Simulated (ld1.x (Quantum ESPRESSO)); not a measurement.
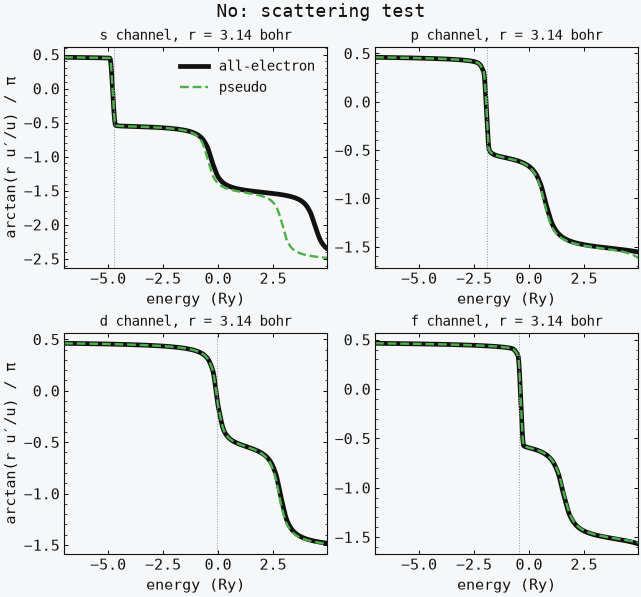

Unwrapped phase arctan(r u′/u) in units of π against energy, all-electron (solid) and pseudo (dashed); the pseudo phase is matched to the all-electron one at the reference energy. Here u = r R(r). A near-vertical step is a level narrower than the spacing of the points behind the curves. The dotted line marks the reference energy of the channel.

- Ghost states: Going away from the reference energies, the phases part by more than π/2 in: s at about 3.0 Ry (above its reference energy, pseudo phase lower). Such a step is either a state that only one of the two atoms has or an ordinary level shifted in energy. The separate test gives: no ghost state below the valence levels in the s, p, d, f channels.
- Range over which the phases agree within 0.05 rad: s: up to about -1.0 Ry; p: up to about 0.3 Ry; d: up to about 2.3 Ry; f: up to about 1.5 Ry. The potential isn't sound: the pseudo-atom misses its own reference levels by up to 1.00 eV.

## Pseudopotential generation: No (part 1 of 2)

Nobelium (No, Z = 102), core [Xe] 4f14 5d10, reference valence 5f14 6s2 6p6 6d0 7s2 7p0, valence charge 24. Computed at this level: TM semilocal potential, LDA (PZ), scalar-relativistic, made with ld1.x (Quantum ESPRESSO) 7.5.

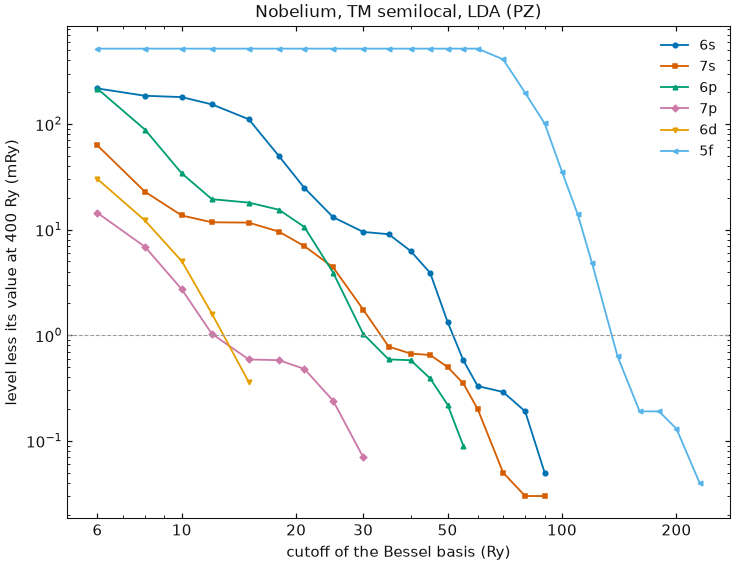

The pseudo-atom Hamiltonian at the reference potential is diagonalised in spherical Bessel functions (20 bohr box) up to the cutoff. Curves: distance of each valence level from its value at 400 Ry.

- Cutoffs from which each level stays within 1 mRy: 6s: 55 Ry; 7s: 35 Ry; 6p: 35 Ry; 7p: 15 Ry; 6d: 15 Ry; 5f: 140 Ry.
- Hardest occupied shell: 5f: its level needs 140 Ry to come within 1 mRy, against 55 Ry for 6s.
- Cutoffs for 10 and 1 mRy in the occupation-weighted sum of levels: 140 Ry and 230 Ry, on the ladder of cutoffs that was run.

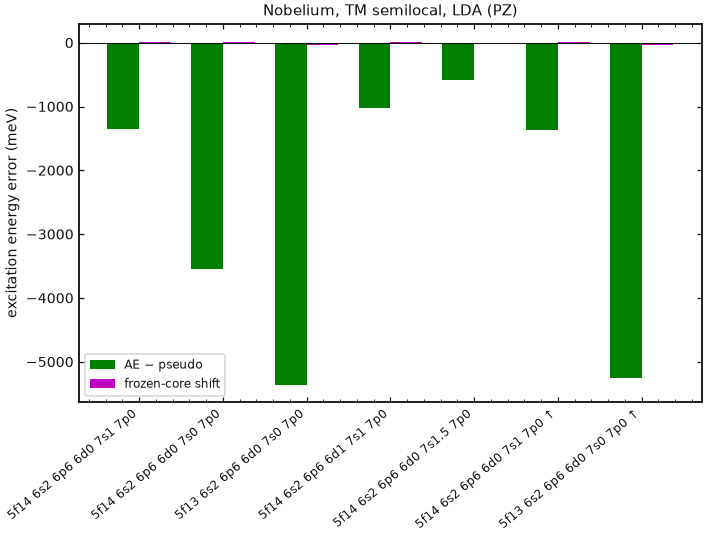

Errors, all-electron minus pseudo, of the energies of valence configurations relative to the unpolarised reference 5f14 6s2 6p6 6d0 7s2 7p0. An arrow marks spin-polarised runs filled by Hund’s rule. The frozen-core shift is the all-electron excitation energy with the core held at its reference shape less the relaxed one. Not all tests gave a result: 2 of 9 tests not solved.

- Worst configuration: 5f13 6s2 6p6 6d0 7s0 7p0 (charge +3): the error is -5357 meV on an all-electron energy of +49.36 eV relative to the reference, or 11 %. Note that the pseudo-atom misses its own reference levels by up to 1.00 eV.
- Configurations within 10 meV and within 50 meV: 0 and 0 of 7.
- Errors in meV: 5f14 6s2 6p6 6d0 7s1 7p0: -1355; 5f14 6s2 6p6 6d0 7s0 7p0: -3539; 5f13 6s2 6p6 6d0 7s0 7p0: -5357; 5f14 6s2 6p6 6d1 7s1 7p0: -1026; 5f14 6s2 6p6 6d0 7s1.5 7p0: -587; 5f14 6s2 6p6 6d0 7s1 7p0 ↑: -1365; 5f13 6s2 6p6 6d0 7s0 7p0 ↑: -5247.

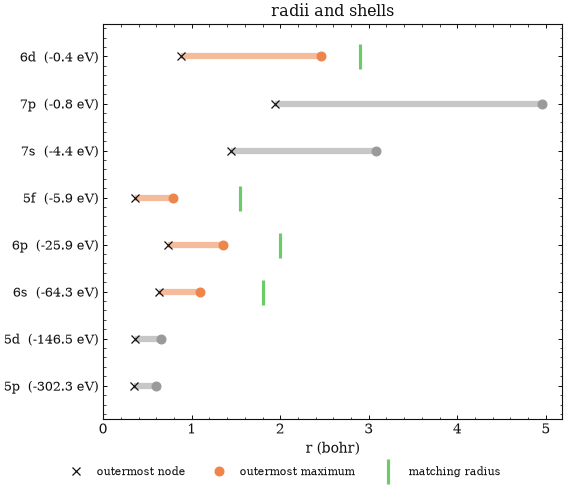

Outer shells of the all-electron reference atom: each bar runs from the outermost node (or the nucleus) to the outermost maximum of u(r); the tick is the radius chosen for the pseudo-wave. Shells without a tick have no pseudo-wave of their own. Levels, nodes and maxima are from ld1.x, scalar-relativistic.

- Radii against the shells: 6s: 1.80 bohr, outside the maximum; 6p: 2.00 bohr, outside the maximum; 5f: 1.55 bohr, outside the maximum; 6d: 2.90 bohr, outside the maximum.

These pictures come from the run below.

The input:
```
 &input
   title='No', zed=102., rel=1, dft='PZ', iswitch=3,
   config='[Rn] 5f14 6d0 7s2 7p0',
   nld=4, rlderiv=3.15, eminld=-7.0, emaxld=5.0, deld=0.02
 /
 &inputp
   pseudotype=1, tm=.true., lloc=3,
   nlcc=.false.,
   file_pseudopw='No.pp', file_wfcaegen='ae.wfc', file_wfcncgen='nc.wfc'
 /
4
6S  1  0   2.00   0.00  1.80  1.80  0.0
6P  2  1   6.00   0.00  2.00  2.00  0.0
6D  3  2   0.00   0.00  2.90  2.90  0.0
5F  4  3  14.00   0.00  1.55  1.55  0.0
 &test
   configts(1)='5f14 6s2 6p6 6d0 7s2 7p0'
 /
```

Input of the test run:
```
 &input
   title='No', zed=102., rel=1, dft='PZ', iswitch=2,
   config='[Rn] 5f14 6d0 7s2 7p0'
 /
 &test
   file_pseudo='No.pp', nconf=10,
   configts(1)='5f14 6s2 6p6 6d0 7s2 7p0',
   configts(2)='5f14 6s2 6p6 6d0 7s1 7p0',
   configts(3)='5f14 6s2 6p6 6d0 7s0 7p0',
   configts(4)='5f13 6s2 6p6 6d0 7s0 7p0',
   configts(5)='5f14 6s2 6p6 6d1 7s1 7p0',
   configts(6)='5f14 6s2 6p6 6d0 7s1.5 7p0',
   configts(7)='5f14 6s2 6p6 6d0 7s0 7p2',
   configts(8)='5f14 6s2 6p6 6d0 7s1 7p1',
   configts(9)='5f14 6s2 6p6 6d0 7s1 7p0', lsdts(9)=1,
   configts(10)='5f13 6s2 6p6 6d0 7s0 7p0', lsdts(10)=1
 /
```

Launched with:
```bash
ld1.x < No.in > No.out
```

Output:
```
     Program LD1 v.7.5
     --------------------------- All-electron run ----------------------------

     No
     scalar relativistic calculation

     atomic number is102.00
     dft =PZ   lsd =0 sic =0 latt =0  beta=0.20 tr2=1.0E-14
     Exchange-correlation= PZ
                           (   1   1   0   0   0   0   0)
     mesh =1299 r(mesh) =  99.48702 a.u. xmin = -7.00 dx = 0.01250
     1 Ry =  13.60569312 eV, c = 137.03599908

     n l     nl                  e(Ry)          e(Ha)          e(eV)
     1 0     1S 1( 2.00)    -11051.6608     -5525.8304   -150365.5053
     2 0     2S 1( 2.00)     -2153.1085     -1076.5542    -29294.5334
     2 1     2P 1( 6.00)     -1708.7403      -854.3701    -23248.5957
     3 0     3S 1( 2.00)      -560.5220      -280.2610     -7626.2898
     3 1     3P 1( 6.00)      -440.1953      -220.0976     -5989.1618
     4 0     4S 1( 2.00)      -150.7255       -75.3627     -2050.7243
     4 1     4P 1( 6.00)      -111.6713       -55.8357     -1519.3655
     3 2     3D 1(10.00)      -353.3120      -176.6560     -4807.0542
     5 0     5S 1( 2.00)       -34.8491       -17.4245      -474.1458
     5 1     5P 1( 6.00)       -22.2192       -11.1096      -302.3070
     4 2     4D 1(10.00)       -78.5836       -39.2918     -1069.1848
     6 0     6S 1( 2.00)        -4.7271        -2.3635       -64.3151
     5 2     5D 1(10.00)       -10.7684        -5.3842      -146.5116
     4 3     4F 1(14.00)       -45.5267       -22.7633      -619.4216
     6 1     6P 1( 6.00)        -1.9003        -0.9501       -25.8549
     5 3     5F 1(14.00)        -0.4368        -0.2184        -5.9425
     6 2     6D 1( 0.00)        -0.0304        -0.0152        -0.4133
     7 0     7S 1( 2.00)        -0.3198        -0.1599        -4.3509
     7 1     7P 1( 0.00)        -0.0618        -0.0309        -0.8405

     final scf error:  7.2E-15 reached in  44 iterations

     Etot =  -73149.748132 Ry,  -36574.874066 Ha, -995253.025109 eV

     Ekin =   91011.618166 Ry,   45505.809083 Ha, 1238276.147397 eV
     Encl = -189875.436581 Ry,  -94937.718291 Ha,-2583386.921719 eV
     Eh   =   26823.877717 Ry,   13411.938858 Ha,  364957.448580 eV
     Exc  =   -1109.807434 Ry,    -554.903717 Ha,  -15099.699367 eV

     normalization and overlap integrals

     s(1S/1S) =  1.000000  <r> =   0.0116  <r2> =    0.0002  r(max) =   0.0066
     s(2S/2S) =  1.000000  <r> =   0.0486  <r2> =    0.0028  r(max) =   0.0408
     s(2P/2P) =  1.000000  <r> =   0.0469  <r2> =    0.0027  r(max) =   0.0360
     s(3S/3S) =  1.000000  <r> =   0.1259  <r2> =    0.0182  r(max) =   0.1165
     s(3P/3P) =  1.000000  <r> =   0.1329  <r2> =    0.0205  r(max) =   0.1225
     s(4S/4S) =  1.000000  <r> =   0.2699  <r2> =    0.0822  r(max) =   0.2592
     s(4P/4P) =  1.000000  <r> =   0.2962  <r2> =    0.0995  r(max) =   0.2830
     s(3D/3D) =  1.000000  <r> =   0.1216  <r2> =    0.0173  r(max) =   0.1003
     s(5S/5S) =  1.000000  <r> =   0.5442  <r2> =    0.3312  r(max) =   0.5221
     s(5P/5P) =  1.000000  <r> =   0.6210  <r2> =    0.4330  r(max) =   0.5916
     s(4D/4D) =  1.000000  <r> =   0.3058  <r2> =    0.1075  r(max) =   0.2830
     s(6S/6S) =  1.000000  <r> =   1.2028  <r2> =    1.6195  r(max) =   1.0915
     s(5D/5D) =  1.000000  <r> =   0.7160  <r2> =    0.5825  r(max) =   0.6538
     s(4F/4F) =  1.000000  <r> =   0.2946  <r2> =    0.1006  r(max) =   0.2405
     s(6P/6P) =  1.000000  <r> =   1.5666  <r2> =    2.7834  r(max) =   1.3499
     s(5F/5F) =  1.000000  <r> =   1.0608  <r2> =    1.4147  r(max) =   0.7886
     s(6D/6D) =  1.000000  <r> =   4.3212  <r2> =   24.8493  r(max) =   2.4597
     s(7S/7S) =  1.000000  <r> =   3.7069  <r2> =   15.6958  r(max) =   3.0803
     s(7P/7P) =  1.000000  <r> =   6.1751  <r2> =   44.4407  r(max) =   4.9532

     ------------------------ End of All-electron run ------------------------

     --------------------- Generating NC pseudopotential ---------------------

      Generating local pot.: lloc=3, matching radius rcloc =   1.5500

      Wfc   6S  rcut= 1.822  Using Troullier-Martins method

      Wfc   6P  rcut= 2.014  Using Troullier-Martins method

      Wfc   6D  rcut= 2.930  Using Troullier-Martins method

     ------------------- End of pseudopotential generation -------------------

     --------------------------- All-electron run ----------------------------

     No
     scalar relativistic calculation

     atomic number is102.00
     dft =PZ   lsd =0 sic =0 latt =0  beta=0.20 tr2=1.0E-14
     Exchange-correlation= PZ
                           (   1   1   0   0   0   0   0)
     mesh =1299 r(mesh) =  99.48702 a.u. xmin = -7.00 dx = 0.01250
     1 Ry =  13.60569312 eV, c = 137.03599908

     n l     nl                  e(Ry)          e(Ha)          e(eV)
     1 0     1S 1( 2.00)    -11051.6608     -5525.8304   -150365.5053
     2 0     2S 1( 2.00)     -2153.1085     -1076.5542    -29294.5334
     2 1     2P 1( 6.00)     -1708.7403      -854.3701    -23248.5957
     3 0     3S 1( 2.00)      -560.5220      -280.2610     -7626.2898
     3 1     3P 1( 6.00)      -440.1953      -220.0976     -5989.1618
     4 0     4S 1( 2.00)      -150.7255       -75.3627     -2050.7243
     4 1     4P 1( 6.00)      -111.6713       -55.8357     -1519.3655
     3 2     3D 1(10.00)      -353.3120      -176.6560     -4807.0542
     5 0     5S 1( 2.00)       -34.8491       -17.4245      -474.1458
     5 1     5P 1( 6.00)       -22.2192       -11.1096      -302.3070
     4 2     4D 1(10.00)       -78.5836       -39.2918     -1069.1848
     6 0     6S 1( 2.00)        -4.7271        -2.3635       -64.3151
     5 2     5D 1(10.00)       -10.7684        -5.3842      -146.5116
     4 3     4F 1(14.00)       -45.5267       -22.7633      -619.4216
     6 1     6P 1( 6.00)        -1.9003        -0.9501       -25.8549
     5 3     5F 1(14.00)        -0.4368        -0.2184        -5.9425
     6 2     6D 1( 0.00)        -0.0304        -0.0152        -0.4133
     7 0     7S 1( 2.00)        -0.3198        -0.1599        -4.3509
     7 1     7P 1( 0.00)        -0.0618        -0.0309        -0.8405

     final scf error:  7.2E-15 reached in  44 iterations

     Etot =  -73149.748132 Ry,  -36574.874066 Ha, -995253.025109 eV

     Ekin =   91011.618166 Ry,   45505.809083 Ha, 1238276.147397 eV
     Encl = -189875.436581 Ry,  -94937.718291 Ha,-2583386.921719 eV
     Eh   =   26823.877717 Ry,   13411.938858 Ha,  364957.448580 eV
     Exc  =   -1109.807434 Ry,    -554.903717 Ha,  -15099.699367 eV

     normalization and overlap integrals

     s(1S/1S) =  1.000000  <r> =   0.0116  <r2> =    0.0002  r(max) =   0.0066
     s(2S/2S) =  1.000000  <r> =   0.0486  <r2> =    0.0028  r(max) =   0.0408
     s(2P/2P) =  1.000000  <r> =   0.0469  <r2> =    0.0027  r(max) =   0.0360
     s(3S/3S) =  1.000000  <r> =   0.1259  <r2> =    0.0182  r(max) =   0.1165
     s(3P/3P) =  1.000000  <r> =   0.1329  <r2> =    0.0205  r(max) =   0.1225
     s(4S/4S) =  1.000000  <r> =   0.2699  <r2> =    0.0822  r(max) =   0.2592
     s(4P/4P) =  1.000000  <r> =   0.2962  <r2> =    0.0995  r(max) =   0.2830
     s(3D/3D) =  1.000000  <r> =   0.1216  <r2> =    0.0173  r(max) =   0.1003
     s(5S/5S) =  1.000000  <r> =   0.5442  <r2> =    0.3312  r(max) =   0.5221
     s(5P/5P) =  1.000000  <r> =   0.6210  <r2> =    0.4330  r(max) =   0.5916
     s(4D/4D) =  1.000000  <r> =   0.3058  <r2> =    0.1075  r(max) =   0.2830
     s(6S/6S) =  1.000000  <r> =   1.2028  <r2> =    1.6195  r(max) =   1.0915
     s(5D/5D) =  1.000000  <r> =   0.7160  <r2> =    0.5825  r(max) =   0.6538
     s(4F/4F) =  1.000000  <r> =   0.2946  <r2> =    0.1006  r(max) =   0.2405
     s(6P/6P) =  1.000000  <r> =   1.5666  <r2> =    2.7834  r(max) =   1.3499
     s(5F/5F) =  1.000000  <r> =   1.0608  <r2> =    1.4147  r(max) =   0.7886
     s(6D/6D) =  1.000000  <r> =   4.3212  <r2> =   24.8493  r(max) =   2.4597
     s(7S/7S) =  1.000000  <r> =   3.7069  <r2> =   15.6958  r(max) =   3.0803
     s(7P/7P) =  1.000000  <r> =   6.1751  <r2> =   44.4407  r(max) =   4.9532

     ------------------------ End of All-electron run ------------------------

     Computing logarithmic derivative in   3.13866

       Warning: n=3, l=1 expected 1 nodes, found 0
       Setting wfc to zero for this iteration
       (This warning will only be printed once per wavefunction)

     Computing logarithmic derivative in   3.13866
     Computing the partial wave expansion
     R is outside the sphere for l=    0 j= 0.00
     R is outside the sphere for l=    1 j= 0.00
     R is outside the sphere for l=    2 j= 0.00
       no projector for channel:   3

     ---------------------- Testing the pseudopotential ----------------------

     No
     scalar relativistic calculation

     atomic number is102.00   valence charge is 24.00
     dft =PZ   lsd =0 sic =0 latt =0  beta=0.20 tr2=1.0E-14
     mesh =1299 r(mesh) =  99.48702 xmin = -7.00 dx = 0.01250

     n l     nl             e AE (Ry)        e PS (Ry)    De AE-PS (Ry)
     4 3     5F   1(14.00)       -0.43677       -0.43677        0.00000
     1 0     6S   1( 2.00)       -4.72707       -4.72707       -0.00000
     2 1     6P   1( 6.00)       -1.90030       -1.90030        0.00000
     3 2     6D   1( 0.00)       -0.03038       -0.03039        0.00001
     2 0     7S   1( 2.00)       -0.31979       -0.39340        0.07362  !
     3 1     7P   1( 0.00)       -0.06178       -0.06178        0.00000

     eps = 8.9E-15  iter = 17

     Etot =  -73149.748132 Ry,  -36574.874066 Ha, -995253.025109 eV
     Etotps =  -409.114348 Ry,    -204.557174 Ha,   -5566.284270 eV

     Ekin =     288.016689 Ry,     144.008345 Ha,    3918.666686 eV
     Encl =   -1090.050365 Ry,    -545.025183 Ha,  -14830.890757 eV
     Ehrt =     392.663836 Ry,     196.331918 Ha,    5342.463657 eV
     Ecxc =     -35.966352 Ry,     -17.983176 Ha,    -489.347147 eV
     Epseu=      36.221844 Ry,      18.110922 Ha,     492.823291 eV

     ---------------------- End of pseudopotential test ----------------------
```

Output of the test run (extracts):
```
     ---------------------- Testing the pseudopotential ----------------------

     No
     scalar relativistic calculation

     atomic number is102.00   valence charge is 24.00
     dft =PZ   lsd =0 sic =0 latt =0  beta=0.20 tr2=1.0E-14
     mesh =1299 r(mesh) =  99.48702 xmin = -7.00 dx = 0.01250

     n l     nl             e AE (Ry)        e PS (Ry)    De AE-PS (Ry)
     4 3     5F   1(14.00)       -0.43677       -0.43677        0.00000
     1 0     6S   1( 2.00)       -4.72707       -4.72707       -0.00000
     2 1     6P   1( 6.00)       -1.90030       -1.90030        0.00000
     3 2     6D   1( 0.00)       -0.03038       -0.03039        0.00001
     2 0     7S   1( 2.00)       -0.31979       -0.39340        0.07362  !
     3 1     7P   1( 0.00)       -0.06178       -0.06178        0.00000

     eps = 5.5E-15  iter = 19

     Etot =  -73149.748132 Ry,  -36574.874066 Ha, -995253.025109 eV
     Etotps =  -409.114351 Ry,    -204.557175 Ha,   -5566.284311 eV

     Ekin =     288.016686 Ry,     144.008343 Ha,    3918.666643 eV
     Encl =   -1090.050366 Ry,    -545.025183 Ha,  -14830.890766 eV
     Ehrt =     392.663837 Ry,     196.331919 Ha,    5342.463671 eV
     Ecxc =     -35.966352 Ry,     -17.983176 Ha,    -489.347148 eV
     Epseu=      36.221844 Ry,      18.110922 Ha,     492.823289 eV

     ---------------------- End of pseudopotential test ----------------------

     ---------------------- Testing the pseudopotential ----------------------

     No
     scalar relativistic calculation

     atomic number is102.00   valence charge is 24.00
     dft =PZ   lsd =0 sic =0 latt =0  beta=0.20 tr2=1.0E-14
     mesh =1299 r(mesh) =  99.48702 xmin = -7.00 dx = 0.01250

     n l     nl             e AE (Ry)        e PS (Ry)    De AE-PS (Ry)
     4 3     5F   1(14.00)       -0.95936       -1.01779        0.05843  !
     1 0     6S   1( 2.00)       -5.25277       -5.30971        0.05694  !
     2 1     6P   1( 6.00)       -2.42389       -2.47658        0.05269  !
     3 2     6D   1( 0.00)       -0.46307       -0.49529        0.03222  !
     2 0     7S   1( 1.00)       -0.74395       -0.87044        0.12648  !
     3 1     7P   1( 0.00)       -0.38772       -0.38772        0.00000

     eps = 6.3E-15  iter = 26

     Etot =  -73149.221270 Ry,  -36574.610635 Ha, -995245.856786 eV
     Etotps =  -408.487922 Ry,    -204.243961 Ha,   -5557.761313 eV
     dEtot_ae =       0.526862 Ry
     dEtot_ps =       0.626429 Ry,   Delta E=      -0.099567 Ry

     Ekin =     287.334188 Ry,     143.667094 Ha,    3909.380792 eV
     Encl =   -1075.753242 Ry,    -537.876621 Ha,  -14636.368489 eV
     Ehrt =     379.075282 Ry,     189.537641 Ha,    5157.581956 eV
     Ecxc =     -35.564112 Ry,     -17.782056 Ha,    -483.874396 eV
     Epseu=      36.419962 Ry,      18.209981 Ha,     495.518824 eV

     ---------------------- End of pseudopotential test ----------------------
```

(Continued in part 2.) Outcome of the run: generated; the pseudo-atom misses its reference levels by up to 1.00 eV (7s, which has no pseudo-wave of its own); ld1.x warns of wrong node counts.

Time and hardware: the run behind this took 6.7 s on one thread (processor not recorded).
